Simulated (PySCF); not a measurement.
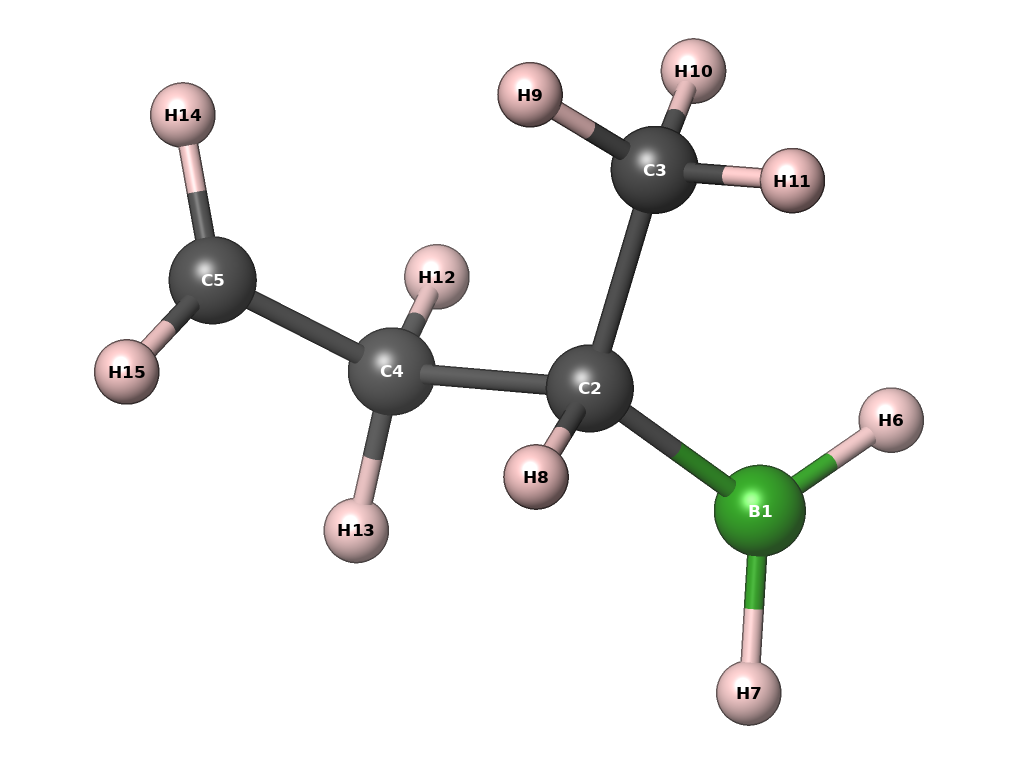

State: neutral, doublet. Computed geometry: GFN2-xTB optimisation. No frequency run is at hand to confirm it as a minimum. Level of theory: UKS B3LYP, pcH-1 on B C H, non-relativistic (PySCF 2.14.0).

Give the isotropic hyperfine couplings (Fermi-contact term alone) of B1, C2, C3, C4, C5, H6, H7, H8, H9, H10, H11, H12, H13, H14, H15.

```tsv
atom	isotope	a_iso (MHz)
B1	11B	3.0
C2	13C	68.7
C3	13C	3.6
C4	13C	−32.2
C5	13C	97.1
H6	1H	1.6
H7	1H	−0.7
H8	1H	−2.7
H9	1H	−0.6
H10	1H	0.6
H11	1H	−0.1
H12	1H	18.5
H13	1H	60.7
H14	1H	−61.0
H15	1H	−60.2
```

The geometry is semi-empirical. Around B such bond lengths and angles can be off by a tenth of an ångström or more and by several degrees, and values that hang on the shape move with them.

The PySCF run behind this (15 atoms in its input) took 27 s of wall time on one thread of Arm Neoverse V2, with a peak memory of 0.82 GiB. The host was shared, so the time is rough.
